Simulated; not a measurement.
# Single-point calculation of CH4OSi

- system: CH4OSi
- method: MP2/def2-TZVP, RHF

The geometry was optimised with PBE0/def2-SVP.

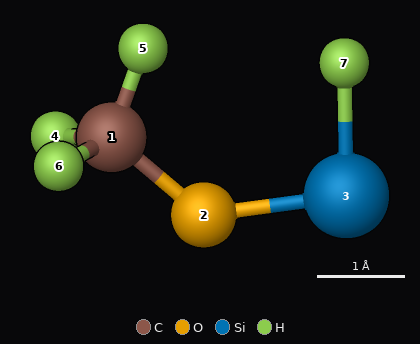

Fig. 1: The structure (ball-and-stick view, seen at a tilt; atoms are numbered from 1 in the order of the input). Bond lengths as drawn: C–H 1.10 to 1.11 Å, C–O 1.40 Å, H–Si 1.56 Å and O–Si 1.66 Å.

### Input file
```yaml
crystal:
  periodic: [false, false, false]
  atoms:
    - symbol: C
      position_ang: [-0.516673, 0.485714, -0.336430]
    - symbol: O
      position_ang: [-0.439895, -0.441898, 0.711555]
    - symbol: Si
      position_ang: [0.806042, -1.402735, 1.243812]
    - symbol: H
      position_ang: [-1.308751, 0.184426, -1.040983]
    - symbol: H
      position_ang: [0.440843, 0.562098, -0.883078]
    - symbol: H
      position_ang: [-0.780459, 1.477653, 0.064883]
    - symbol: H
      position_ang: [1.859993, -0.933358, 0.194541]
basis:
  gaussian:
    orbitals: def2-TZVP
correlation:
  method: mp2
  frozen_orbitals: {C: 1, H: 0, O: 1, Si: 5}
```

Run on 1 thread of Intel Xeon (Granite Rapids), 32 GiB of memory available, shared host.

Launch command:
```bash
dft run run.yaml --threads 1 --pin off --max-ram 3480MiB --events-out events.jsonl --progress --plain --runs-dir runs
```

### The program's output
```
Functional definition: HF
  name "HF"
  exchange = exact_x
  correlation = 0
821 factors; integrals over basis functions are off by at most 1.2e-3 eV
mean field evaluation 1: about -10991.6487 eV, gradient 3.3e1 eV
mean field evaluation 2: about -10991.6587 eV, gradient 3.3e1 eV
mean field evaluation 4: about -10994.0471 eV, gradient 3.5e0 eV
mean field evaluation 8: about -10994.0907 eV, gradient 2.8e-4 eV
mean field -10994.09068674 eV, -404.0253806755 hartree, gradient 6.9e-6 eV, S^2 0.000000; 0 other end points of the search recorded, 0 dependent functions left out; unrestricted orbitals would lower it
mean field evaluation 16: about -10994.0999 eV, gradient 1.5e-1 eV
7 core orbitals not correlated: weight in the atoms' cores, before any rotation towards them, 1.000 or more for the frozen orbitals, at most 0.000 for the correlated occupied ones
reference -10994.09068674 eV, -404.0253806755 hartree; 9, 9 occupied and 107, 107 virtual orbitals, 821 factors
second order -13.71849831 eV of doubles, -0.00000000 eV of singles
Total energy: -11007.80918506 eV, -404.5295261897 hartree
```

### Results in brief

- outcome: converged
- total energy: −404.529526 hartree
- SCF energy: −404.025381 hartree
- MP2 energy: −404.529526 hartree
- correlation energy: −0.504146 hartree
- basis functions: 123
- SCF solution under orbital rotations: stable within restricted orbitals
- wall time: 1.1 s
- peak memory: 0.18 GiB
